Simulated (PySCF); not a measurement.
# C₂H₉NSi₂: core binding energies at several levels of theory, part 3 of 4

PySCF 2.14.0. Atoms count from 0.

**7. Core-electron binding energies: HF, X2C**

What the job is given:

```
{"job": {"kind": "xps", "xc": "HF"}, "charge": 0, "multiplicity": 1}
C     -1.040616    -0.270480    -0.221078
N     -0.371017     1.019144    -0.239046
Si     1.240036     1.160735     0.395341
C      1.907818    -0.558168     0.008877
Si     0.342885    -1.598396    -0.206394
H     -1.708430    -0.414020     0.652300
H     -1.669754    -0.406338    -1.119545
H     -0.979348     1.823418    -0.345658
H      1.948921     2.289596    -0.284344
H      1.336533     1.412265     1.875198
H      2.475228    -0.531701    -0.935625
H      2.569344    -0.952853     0.794285
H      0.153661    -2.554756     0.928632
H      0.352313    -2.385189    -1.478516
```

With the program's defaults for keys left out, this is: delta-SCF UKS HF, pcX-2 on the ionised atom, pcseg-1 elsewhere, spin-free X2C.

The program printed:

```text
ground state, core basis on atom 0 (C), 154 functions
  cycle   1  E = -714.35621718  |g| = 3.62e-01
  cycle   2  E = -714.40859066  |g| = 1.06e-01
  cycle   3  E = -714.41282421  |g| = 4.69e-02
  cycle   4  E = -714.41343410  |g| = 6.72e-03
  cycle   5  E = -714.41345374  |g| = 2.35e-03
  cycle   6  E = -714.41345606  |g| = 7.01e-04
  cycle   7  E = -714.41345636  |g| = 1.64e-04
  E(ground) = -714.41345636 Eh
hole in C 1s of atom 0
  cycle   1  E = -703.16632757  |g| = 1.50e+00
  cycle   2  E = -703.50341072  |g| = 8.18e-01
  cycle   3  E = -703.72607210  |g| = 1.14e-01
  cycle   4  E = -703.73165559  |g| = 2.44e-02
  cycle   5  E = -703.73225659  |g| = 1.59e-02
  cycle   6  E = -703.73265831  |g| = 9.32e-03
  cycle   7  E = -703.73288854  |g| = 2.94e-03
  cycle   8  E = -703.73290970  |g| = 7.92e-04
  cycle   9  E = -703.73291068  |g| = 3.24e-04
  E(ion) = -703.73291068 Eh   <S^2> = 0.7899   hole on atom = 1.000   binding energy = 290.632 eV
ground state, core basis on atom 1 (N), 154 functions
  cycle   1  E = -714.42656521  |g| = 3.31e-02
  cycle   2  E = -714.42668356  |g| = 6.71e-03
  cycle   3  E = -714.42669256  |g| = 3.26e-03
  cycle   4  E = -714.42669489  |g| = 4.60e-04
  E(ground) = -714.42669489 Eh
hole in N 1s of atom 1
  cycle   1  E = -698.88440065  |g| = 1.85e+00
  cycle   2  E = -699.28856825  |g| = 1.05e+00
  cycle   3  E = -699.58558285  |g| = 1.15e-01
  cycle   4  E = -699.59022312  |g| = 2.14e-02
  cycle   5  E = -699.59073029  |g| = 1.16e-02
  cycle   6  E = -699.59094076  |g| = 4.95e-03
  cycle   7  E = -699.59098007  |g| = 1.56e-03
  cycle   8  E = -699.59098384  |g| = 4.69e-04
  E(ion) = -699.59098384 Eh   <S^2> = 0.7769   hole on atom = 1.000   binding energy = 403.700 eV
ground state, core basis on atom 2 (Si), 165 functions
  cycle   1  E = -714.48478309  |g| = 7.52e-02
  cycle   2  E = -714.48505129  |g| = 1.25e-02
  cycle   3  E = -714.48507440  |g| = 6.31e-03
  cycle   4  E = -714.48508314  |g| = 9.06e-04
  cycle   5  E = -714.48508352  |g| = 2.66e-04
  E(ground) = -714.48508352 Eh
hole in Si 1s of atom 2
  cycle   1  E = -645.54601671  |g| = 4.32e+00
  cycle   2  E = -646.48140043  |g| = 1.02e+00
  cycle   3  E = -646.59119804  |g| = 1.04e-01
  cycle   4  E = -646.59488772  |g| = 2.83e-02
  cycle   5  E = -646.59529156  |g| = 7.77e-03
  cycle   6  E = -646.59534089  |g| = 3.42e-03
  cycle   7  E = -646.59535794  |g| = 1.59e-03
  cycle   8  E = -646.59536430  |g| = 7.06e-04
  cycle   9  E = -646.59536559  |g| = 3.26e-04
  E(ion) = -646.59536559 Eh   <S^2> = 0.7544   hole on atom = 1.000   binding energy = 1847.373 eV
hole in Si 2p of atom 2
  cycle   1  E = -710.26031394  |g| = 1.21e+00
  cycle   2  E = -710.54176872  |g| = 4.15e-01
  cycle   3  E = -710.57980148  |g| = 3.86e-02
  cycle   4  E = -710.58059191  |g| = 1.51e-02
  cycle   5  E = -710.58077618  |g| = 6.76e-03
  cycle   6  E = -710.58083453  |g| = 3.68e-03
  cycle   7  E = -710.58086211  |g| = 1.58e-03
  cycle   8  E = -710.58086879  |g| = 5.40e-04
  cycle   9  E = -710.58086941  |g| = 2.08e-04
  E(ion) = -710.58086941 Eh   <S^2> = 0.7592   hole on atom = 1.002   binding energy = 106.239 eV
  2p3/2 = 106.049 eV   2p1/2 = 106.644 eV
ground state, core basis on atom 3 (C), 154 functions
  cycle   1  E = -714.41370731  |g| = 2.83e-02
  cycle   2  E = -714.41382105  |g| = 4.64e-03
  cycle   3  E = -714.41382806  |g| = 1.87e-03
  cycle   4  E = -714.41382918  |g| = 4.41e-04
  E(ground) = -714.41382918 Eh
hole in C 1s of atom 3
  cycle   1  E = -703.20755655  |g| = 1.50e+00
  cycle   2  E = -703.55410839  |g| = 8.10e-01
  cycle   3  E = -703.77584100  |g| = 1.04e-01
  cycle   4  E = -703.78045990  |g| = 2.00e-02
  cycle   5  E = -703.78099669  |g| = 1.26e-02
  cycle   6  E = -703.78126846  |g| = 6.92e-03
  cycle   7  E = -703.78137075  |g| = 1.92e-03
  cycle   8  E = -703.78137825  |g| = 5.98e-04
  cycle   9  E = -703.78137869  |g| = 2.44e-04
  E(ion) = -703.78137869 Eh   <S^2> = 0.7839   hole on atom = 1.000   binding energy = 289.324 eV
ground state, core basis on atom 4 (Si), 165 functions
  cycle   1  E = -714.48032150  |g| = 7.29e-02
  cycle   2  E = -714.48052383  |g| = 8.14e-03
  cycle   3  E = -714.48053700  |g| = 3.04e-03
  cycle   4  E = -714.48053969  |g| = 7.08e-04
  cycle   5  E = -714.48053995  |g| = 1.75e-04
  E(ground) = -714.48053995 Eh
hole in Si 1s of atom 4
  cycle   1  E = -645.54746984  |g| = 4.32e+00
  cycle   2  E = -646.49205990  |g| = 1.02e+00
  cycle   3  E = -646.60121693  |g| = 9.34e-02
  cycle   4  E = -646.60420618  |g| = 2.03e-02
  cycle   5  E = -646.60444544  |g| = 5.63e-03
  cycle   6  E = -646.60448989  |g| = 2.92e-03
  cycle   7  E = -646.60450311  |g| = 1.71e-03
  cycle   8  E = -646.60451138  |g| = 8.05e-04
  cycle   9  E = -646.60451344  |g| = 3.17e-04
  E(ion) = -646.60451344 Eh   <S^2> = 0.7551   hole on atom = 1.000   binding energy = 1847.001 eV
hole in Si 2p of atom 4
  cycle   1  E = -710.25928406  |g| = 1.21e+00
  cycle   2  E = -710.54722155  |g| = 4.14e-01
  cycle   3  E = -710.58368765  |g| = 3.36e-02
  cycle   4  E = -710.58444119  |g| = 1.27e-02
  cycle   5  E = -710.58462432  |g| = 6.32e-03
  cycle   6  E = -710.58470692  |g| = 3.51e-03
  cycle   7  E = -710.58473371  |g| = 1.87e-03
  cycle   8  E = -710.58474404  |g| = 6.32e-04
  cycle   9  E = -710.58474497  |g| = 2.30e-04
  E(ion) = -710.58474497 Eh   <S^2> = 0.7626   hole on atom = 1.002   binding energy = 106.010 eV
  2p3/2 = 105.818 eV   2p1/2 = 106.412 eV
```

It took 52 s on 1 thread of Arm Neoverse N1, shared host; peak memory 0.61 GiB.

Binding energies by hole, beside the orbital energy of the ground state; the difference holds orbital relaxation and, for a density functional, its self-interaction error:

| hole | stands for | environment | ΔSCF (eV; 2p as the shell's mean) | −ε (eV) | ⟨S²⟩ |
| --- | --- | --- | --- | --- | --- |
| C1s on C0 | C0 | sp3 CH2 bonded to N and Si | 290.63 | 306.1 | 0.790 |
| N1s on N1 | N1 | nitrogen bonded to C, Si, H, in a 5-membered ring | 403.70 | 422.9 | 0.777 |
| Si1s on Si2 | Si2 | silicon bonded to C, N, 2 H, in a 5-membered ring | 1847.37 | 1875.9 | 0.754 |
| Si2p on Si2 | Si2 | silicon bonded to C, N, 2 H, in a 5-membered ring | 106.25 | 115.0 | 0.759 |
| C1s on C3 | C3 | sp3 CH2 bonded to 2 Si | 289.32 | 304.9 | 0.784 |
| Si1s on Si4 | Si4 | silicon bonded to 2 C, 2 H, in a 5-membered ring | 1847.00 | 1875.8 | 0.755 |
| Si2p on Si4 | Si4 | silicon bonded to 2 C, 2 H, in a 5-membered ring | 106.02 | 114.9 | 0.763 |

With the spin-orbit splitting: Si2 2p3/2 106.05, 2p1/2 106.64 eV; Si4 2p3/2 105.82, 2p1/2 106.41 eV. The table gives each 2p level as the mean over the whole 2p shell (two parts 2p3/2, one part 2p1/2), which differs a little from the single hole in the log.

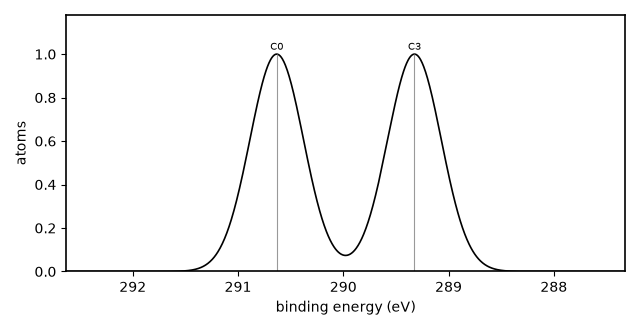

The C1s photoelectron lines, weighted by the number of atoms. Lines are broadened to a width of 0.60 eV (Gaussian).

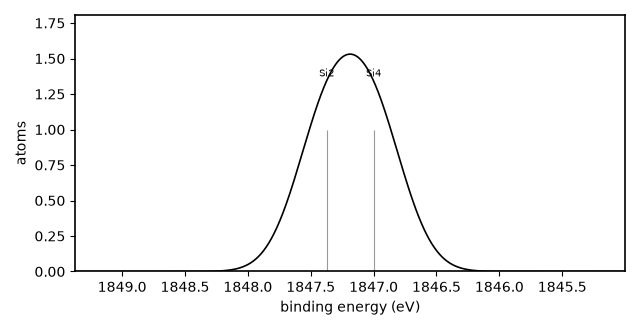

The Si1s photoelectron lines, weighted by the number of atoms. Lines are broadened to a width of 0.60 eV (Gaussian).

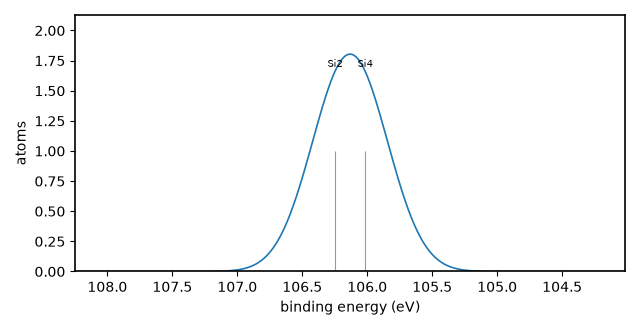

The Si2p photoelectron lines, weighted by the number of atoms. Lines are broadened to a width of 0.60 eV (Gaussian).

**8. Core holes by ΔSCF: SCAN, X2C**

The job, as its differences from that of step 7:

```diff
@@ -1,2 +1,2 @@
-{"job": {"kind": "xps", "xc": "HF"}, "charge": 0, "multiplicity": 1}
+{"job": {"kind": "xps", "basis": "pcX-1"}, "charge": 0, "multiplicity": 1}
 C     -1.040616    -0.270480    -0.221078
```

Level: delta-SCF UKS SCAN, pcX-1 on the ionised atom, pcseg-1 elsewhere, spin-free X2C.

The program printed:

```text
ground state, core basis on atom 0 (C), 133 functions
  cycle   1  E = -716.33525216  |g| = 5.81e-01
  cycle   2  E = -716.20594012  |g| = 8.96e-01
  cycle   3  E = -716.41721782  |g| = 1.02e-01
  cycle   4  E = -716.41949080  |g| = 4.62e-02
  cycle   5  E = -716.42002118  |g| = 1.12e-02
  cycle   6  E = -716.42005780  |g| = 2.36e-03
  cycle   7  E = -716.42005680  |g| = 8.06e-04
  cycle   8  E = -716.42005736  |g| = 2.76e-04
  E(ground) = -716.49069017 Eh
hole in C 1s of atom 0
  cycle   1  E = -705.16012620  |g| = 1.51e+00
  cycle   2  E = -704.19009034  |g| = 1.98e+00
  cycle   3  E = -705.67414191  |g| = 3.58e-01
  cycle   4  E = -705.72269856  |g| = 1.36e-01
  cycle   5  E = -705.73023630  |g| = 7.08e-02
  cycle   6  E = -705.73259600  |g| = 9.96e-03
  cycle   7  E = -705.73265308  |g| = 4.96e-03
  cycle   8  E = -705.73267212  |g| = 2.82e-03
  cycle   9  E = -705.73267907  |g| = 1.16e-03
  cycle  10  E = -705.73267920  |g| = 3.85e-04
  E(ion) = -705.80124044 Eh   <S^2> = 0.7709   hole on atom = 1.000   binding energy = 290.875 eV
ground state, core basis on atom 1 (N), 133 functions
  cycle   1  E = -716.42096757  |g| = 5.07e-02
  cycle   2  E = -716.42026206  |g| = 7.46e-02
  cycle   3  E = -716.42146626  |g| = 6.50e-03
  cycle   4  E = -716.42146853  |g| = 5.67e-03
  cycle   5  E = -716.42147609  |g| = 4.71e-04
  E(ground) = -716.49035005 Eh
hole in N 1s of atom 1
  cycle   1  E = -700.86009015  |g| = 1.86e+00
  cycle   2  E = -700.12015021  |g| = 2.11e+00
  cycle   3  E = -701.50596180  |g| = 4.08e-01
  cycle   4  E = -701.56095250  |g| = 1.05e-01
  cycle   5  E = -701.56538104  |g| = 5.44e-02
  cycle   6  E = -701.56698216  |g| = 9.87e-03
  cycle   7  E = -701.56703433  |g| = 2.97e-03
  cycle   8  E = -701.56703953  |g| = 1.26e-03
  cycle   9  E = -701.56704053  |g| = 5.88e-04
  cycle  10  E = -701.56704061  |g| = 1.22e-04
  E(ion) = -701.63503039 Eh   <S^2> = 0.7649   hole on atom = 1.000   binding energy = 404.234 eV
ground state, core basis on atom 2 (Si), 145 functions
  cycle   1  E = -716.51862897  |g| = 1.85e-01
  cycle   2  E = -716.51804710  |g| = 7.05e-02
  cycle   3  E = -716.51744795  |g| = 8.35e-02
  cycle   4  E = -716.51905126  |g| = 7.31e-03
  cycle   5  E = -716.51905396  |g| = 1.53e-03
  cycle   6  E = -716.51905578  |g| = 1.65e-04
  E(ground) = -716.54794512 Eh
hole in Si 1s of atom 2
  cycle   1  E = -647.59504212  |g| = 4.35e+00
  cycle   2  E = -647.69863181  |g| = 2.11e+00
  cycle   3  E = -648.31094206  |g| = 7.44e-01
  cycle   4  E = -648.60795628  |g| = 2.85e-01
  cycle   5  E = -648.64048462  |g| = 1.47e-01
  cycle   6  E = -648.65108091  |g| = 2.94e-02
  cycle   7  E = -648.65140812  |g| = 1.25e-02
  cycle   8  E = -648.65148818  |g| = 4.08e-03
  cycle   9  E = -648.65149703  |g| = 8.06e-04
  cycle  10  E = -648.65149748  |g| = 2.97e-04
  E(ion) = -648.68916654 Eh   <S^2> = 0.7522   hole on atom = 1.000   binding energy = 1846.531 eV
hole in Si 2p of atom 2
  cycle   1  E = -712.25270667  |g| = 1.23e+00
  cycle   2  E = -712.10626012  |g| = 1.10e+00
  cycle   3  E = -712.53250003  |g| = 2.63e-01
  cycle   4  E = -712.56950376  |g| = 1.13e-01
  cycle   5  E = -712.57421534  |g| = 5.59e-02
  cycle   6  E = -712.57582559  |g| = 8.73e-03
  cycle   7  E = -712.57585519  |g| = 4.51e-03
  cycle   8  E = -712.57586697  |g| = 7.07e-04
  cycle   9  E = -712.57586780  |g| = 2.86e-04
  E(ion) = -712.61597827 Eh   <S^2> = 0.7516   hole on atom = 1.003   binding energy = 106.994 eV
  2p3/2 = 106.766 eV   2p1/2 = 107.387 eV
ground state, core basis on atom 3 (C), 133 functions
  cycle   1  E = -716.41898756  |g| = 4.57e-02
  cycle   2  E = -716.41871028  |g| = 5.40e-02
  cycle   3  E = -716.41948763  |g| = 8.56e-03
  cycle   4  E = -716.41950405  |g| = 3.22e-03
  cycle   5  E = -716.41950878  |g| = 3.18e-04
  E(ground) = -716.49087464 Eh
hole in C 1s of atom 3
  cycle   1  E = -705.19347255  |g| = 1.51e+00
  cycle   2  E = -704.45699587  |g| = 1.83e+00
  cycle   3  E = -705.72124700  |g| = 3.51e-01
  cycle   4  E = -705.76448131  |g| = 1.49e-01
  cycle   5  E = -705.77363396  |g| = 6.81e-02
  cycle   6  E = -705.77581746  |g| = 1.02e-02
  cycle   7  E = -705.77586819  |g| = 4.10e-03
  cycle   8  E = -705.77587878  |g| = 1.64e-03
  cycle   9  E = -705.77588182  |g| = 6.91e-04
  cycle  10  E = -705.77588031  |g| = 1.88e-04
  E(ion) = -705.84540804 Eh   <S^2> = 0.7677   hole on atom = 1.000   binding energy = 289.678 eV
ground state, core basis on atom 4 (Si), 145 functions
  cycle   1  E = -716.51750677  |g| = 1.83e-01
  cycle   2  E = -716.51716182  |g| = 5.65e-02
  cycle   3  E = -716.51686289  |g| = 6.13e-02
  cycle   4  E = -716.51792382  |g| = 6.33e-03
  cycle   5  E = -716.51793089  |g| = 1.40e-03
  cycle   6  E = -716.51793200  |g| = 2.07e-04
  E(ground) = -716.54677491 Eh
hole in Si 1s of atom 4
  cycle   1  E = -647.59883457  |g| = 4.35e+00
  cycle   2  E = -647.68886018  |g| = 2.11e+00
  cycle   3  E = -648.31675342  |g| = 7.42e-01
  cycle   4  E = -648.62315821  |g| = 2.63e-01
  cycle   5  E = -648.65422256  |g| = 1.26e-01
  cycle   6  E = -648.66137535  |g| = 2.74e-02
  cycle   7  E = -648.66171156  |g| = 8.03e-03
  cycle   8  E = -648.66173800  |g| = 4.64e-03
  cycle   9  E = -648.66174966  |g| = 6.58e-04
  cycle  10  E = -648.66175286  |g| = 1.81e-04
  E(ion) = -648.69884694 Eh   <S^2> = 0.7523   hole on atom = 1.000   binding energy = 1846.236 eV
hole in Si 2p of atom 4
  cycle   1  E = -712.25497283  |g| = 1.23e+00
  cycle   2  E = -712.12432632  |g| = 1.09e+00
  cycle   3  E = -712.54681965  |g| = 2.34e-01
  cycle   4  E = -712.57792886  |g| = 9.36e-02
  cycle   5  E = -712.58113275  |g| = 5.06e-02
  cycle   6  E = -712.58241439  |g| = 5.65e-03
  cycle   7  E = -712.58242268  |g| = 4.24e-03
  cycle   8  E = -712.58243088  |g| = 6.48e-04
  cycle   9  E = -712.58243217  |g| = 1.44e-04
  E(ion) = -712.62234924 Eh   <S^2> = 0.7519   hole on atom = 1.002   binding energy = 106.789 eV
  2p3/2 = 106.579 eV   2p1/2 = 107.199 eV
```

Wall time 64 s (1 thread of Arm Neoverse N1, shared host); peak memory 0.48 GiB.

Binding energies by hole, beside the orbital energy of the ground state; the difference holds orbital relaxation and, for a density functional, its self-interaction error:

| hole | stands for | environment | ΔSCF (eV; 2p as the shell's mean) | −ε (eV) | ⟨S²⟩ |
| --- | --- | --- | --- | --- | --- |
| C1s on C0 | C0 | sp3 CH2 bonded to N and Si | 290.87 | 274.0 | 0.771 |
| N1s on N1 | N1 | nitrogen bonded to C, Si, H, in a 5-membered ring | 404.23 | 385.3 | 0.765 |
| Si1s on Si2 | Si2 | silicon bonded to C, N, 2 H, in a 5-membered ring | 1846.53 | 1793.3 | 0.752 |
| Si2p on Si2 | Si2 | silicon bonded to C, N, 2 H, in a 5-membered ring | 106.97 | 96.2 | 0.752 |
| C1s on C3 | C3 | sp3 CH2 bonded to 2 Si | 289.68 | 273.1 | 0.768 |
| Si1s on Si4 | Si4 | silicon bonded to 2 C, 2 H, in a 5-membered ring | 1846.24 | 1793.2 | 0.752 |
| Si2p on Si4 | Si4 | silicon bonded to 2 C, 2 H, in a 5-membered ring | 106.79 | 96.1 | 0.752 |

With the spin-orbit splitting: Si2 2p3/2 106.77, 2p1/2 107.39 eV; Si4 2p3/2 106.58, 2p1/2 107.20 eV. The table gives each 2p level as the mean over the whole 2p shell (two parts 2p3/2, one part 2p1/2), which differs a little from the single hole in the log.

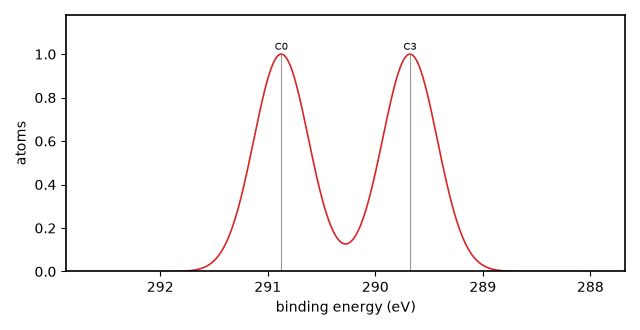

The C1s photoelectron lines, weighted by the number of atoms. Lines are broadened to a width of 0.60 eV (Gaussian).

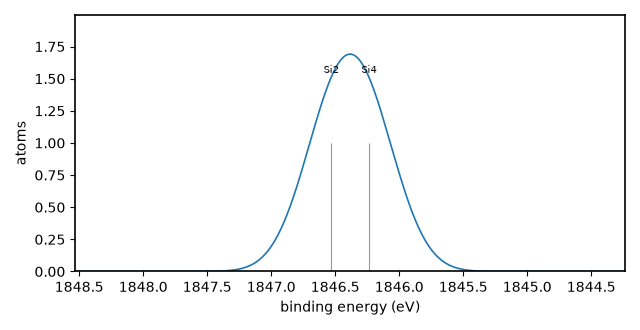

The Si1s photoelectron lines, weighted by the number of atoms. Lines are broadened to a width of 0.60 eV (Gaussian).

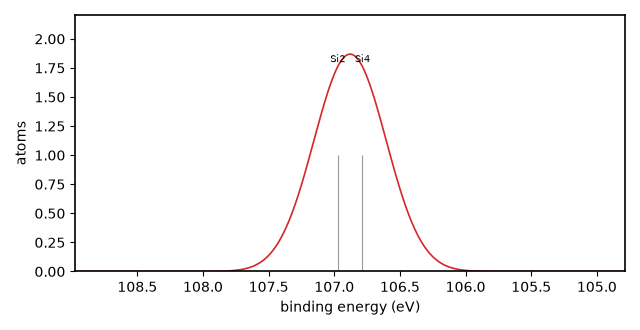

The Si2p photoelectron lines, weighted by the number of atoms. Lines are broadened to a width of 0.60 eV (Gaussian).

(Part 3 of 4 ends here.)
